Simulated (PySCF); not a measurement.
# Atomic calculation for Ge²⁺

System: Ge²⁺, configuration 1s2 2s2 2p6 3s2 3p6 3d10 4s1 5s1, multiplicity 3.
Method: unrestricted wB97X, def2-TZVPPD, non-relativistic, point nucleus (PySCF).

### Input file
```python
from pyscf import gto, scf, dft, mp, cc
import basis_set_exchange as bse
mol = gto.M(atom="Ge 0 0 0", charge=2, spin=2, symmetry="D2h",
            basis=gto.basis.parse(bse.get_basis("def2-TZVPPD", elements=["Ge"], fmt="nwchem")))
mf = dft.UKS(mol, xc="WB97X")
mf.irrep_nelec = {'Ag': (7, 5), 'B1g': (1, 1), 'B2g': (1, 1), 'B3g': (1, 1), 'B1u': (2, 2), 'B2u': (2, 2), 'B3u': (2, 2)}
mf.kernel()
```

The script is an equivalent of what the driver set up; the driver started from orbitals of its own, so the log can be shorter than this script's would be, and it computed the properties (radii, ⟨L²⟩, response) afterwards. It held the occupations shell by shell, which the script's counts by irreducible representation don't always enforce.

### The program's output (extracts)
```
damping factor = 0
level_shift factor = 0
DIIS = <class 'pyscf.scf.diis.CDIIS'>
diis_start_cycle = 1
diis_space = 10
diis_damp = 0
SCF conv_tol = 1e-09
SCF conv_tol_grad = None
number electrons alpha = 16  beta = 14
XC functionals = WB97X
    J.-D. Chai and M. Head-Gordon.,  J. Chem. Phys. 128, 084106 (2008)
cycle= 1 E= -2075.37231702526  delta_E= -0.00511  |g|= 0.112  |ddm|= 0.351
cycle= 2 E= -2075.37272075932  delta_E= -0.000404  |g|= 0.0953  |ddm|= 0.215
cycle= 3 E= -2075.37375832932  delta_E= -0.00104  |g|= 0.00286  |ddm|= 0.0389
cycle= 4 E= -2075.37376742876  delta_E= -9.1e-06  |g|= 0.000529  |ddm|= 0.0564
cycle= 5 E= -2075.37376811893  delta_E= -6.9e-07  |g|= 0.000102  |ddm|= 0.0169
cycle= 6 E= -2075.37376814945  delta_E= -3.05e-08  |g|= 7.12e-06  |ddm|= 0.00413
cycle= 7 E= -2075.3737681495  delta_E= -5.37e-11  |g|= 8.6e-07  |ddm|= 0.000131
converged SCF energy = -2075.3737681495  <S^2> = 2.0003145  2S+1 = 3.0002097
```

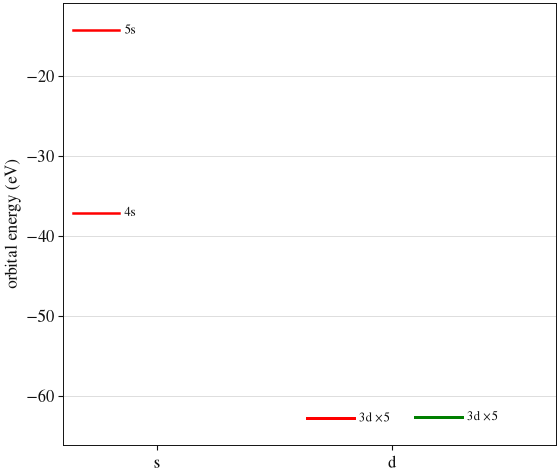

Fig. 1: Orbital energies of the mean field, from the top down to −62.8 eV, by angular momentum, α spin at the left of each column and β at the right; ×n counts the orbitals under one label. Empty levels that the record names by l alone aren't drawn. The highest filled orbital is 5s α at −14.3 eV, the lowest empty one s β at −26.6 eV.

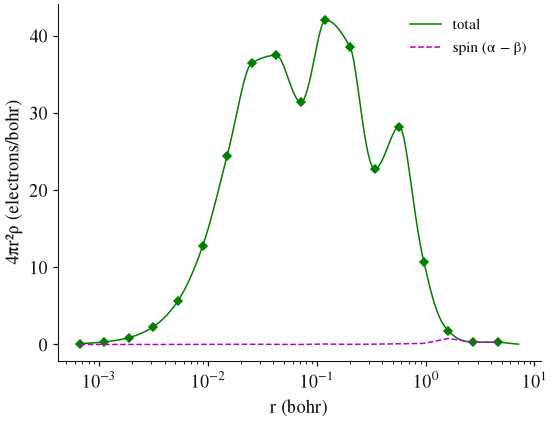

Fig. 2: Spherically averaged radial density 4πr²ρ of the mean field and its spin part; markers are the stored points, which are sparse, and the line is a monotone interpolation between them. The largest stored value is 42.0 electrons/bohr at r = 0.12 bohr. Root-mean-square radii of the shells: 2s 0.232, 3s 0.680, 3p 0.705, 3d 0.809, 4s 2.00, 5s 4.72 bohr.

### Key numbers

```
      quantity                      value
       outcome                  converged
  total energy         −2075.3738 hartree
kinetic energy          2072.1145 hartree
          ⟨S²⟩                      2.000
SCF iterations                          7
      hardware  1 CPU thread, shared host
      CPU time    1.5 s (integrals apart)
```

### Notes

The driver held the occupations shell by shell, and empty p levels lie below the filled 5s. This is not the ground configuration of the species.
